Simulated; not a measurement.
## Electronic structure of CH4AlClSe (SMILES Cl[CH2][AlH][SeH]) in real space

Input file:

```
crystal:
  periodic: [false, false, false]
  atoms:
    - { symbol: Cl, position_ang: [-1.4834, 1.3357, 0.849] }
    - { symbol: C, position_ang: [0.1984, 1.1935, 0.4883] }
    - { symbol: Al, position_ang: [0.4705, -0.4549, -0.5963] }
    - { symbol: Se, position_ang: [-1.2745, -1.845, -1.208] }
    - { symbol: H, position_ang: [0.7662, 1.1164, 1.4252] }
    - { symbol: H, position_ang: [0.5592, 2.0923, -0.0851] }
    - { symbol: H, position_ang: [2.0117, -0.8543, -1.019] }
    - { symbol: H, position_ang: [-1.1559, -2.6408, 0.0901] }
basis:
  gaussian:
    orbitals: def2-SVPD
hamiltonian:
  xc: pbe0
output:
  orbitals: {}
```

Command:

```sh
python
```

Computed with SCF PBE0, Gaussian basis.

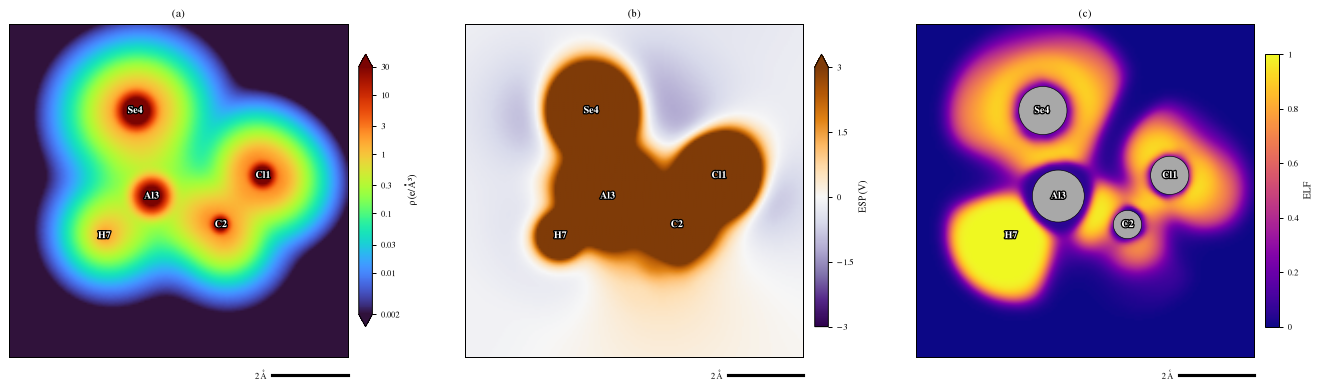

Figure 1. (a) total electron density; (b) electrostatic potential; (c) ELF on the plane of atoms Se4, Al3 and H7. Grey discs cover the atomic cores in the ELF map.

Interpret the plot.

Answer. The section cuts through Cl, C, Al, Se and H sites. C–Cl (1.73 Å): ρ is about 1.4 e/Å³ halfway; the ELF peaks at about 0.90 between the atoms, as expected for a covalent bond. C–Al (1.99 Å): ρ at the midpoint is about 0.71 e/Å³; the ELF peaks at about 0.95 between the atoms; a shared but strongly polarised pair. Al–Se (2.31 Å): the density is about 0.62 e/Å³ at the midpoint; the ELF peaks at about 0.90 between the atoms (a shared but strongly polarised pair). Al–H (1.65 Å): ρ is about 0.49 e/Å³ halfway; the ELF climbs to about 1 towards the hydrogen. The ELF also peaks beside Cl1 and Se4, away from the bonds: lone-pair regions. In this plane, outside the dense part of the molecule, the potential is most negative (−1.2 V) near Se4.

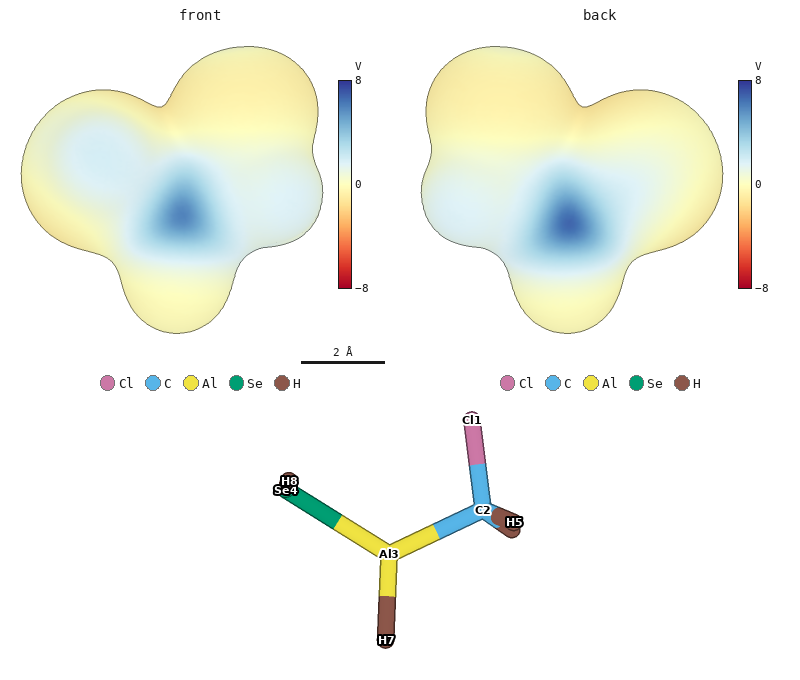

Figure 2. The molecular electrostatic potential painted on the density surface at 0.004 e/bohr³, seen from the front and from behind; the colour scale runs from red (negative) to blue (positive). The bare structure is drawn below in the same view.

Describe the electrostatic potential map.

Answer. The most negative region (about −1.1 V) lies over Cl1 and Se4, the most positive (about +6.0 V) over Al3. Cl1 shows a σ-hole: about +0.5 V at the tip opposite its bond, against about −0.7 V on its flanks.

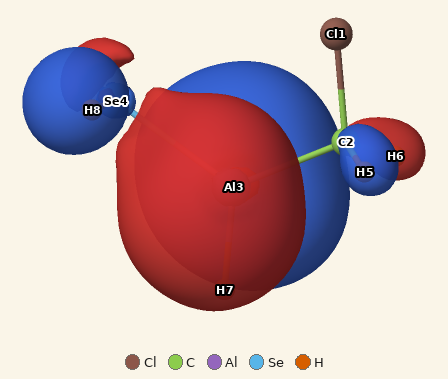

Figure 3. One frontier orbital at ±0.08 Å⁻³ᐟ² (red and blue are the two phases), seen at a tilt.

Which orbital is it: HOMO or LUMO?

Answer. The LUMO, at −1.91 eV. It lies mainly on Al3 (about 65 %), Se4 (about 15 %) and H8 (about 5 %).

Timing: the run behind this (8 atoms in its input) took 12 s on one thread of Arm Neoverse N1. The host was shared, and the program was a development build.
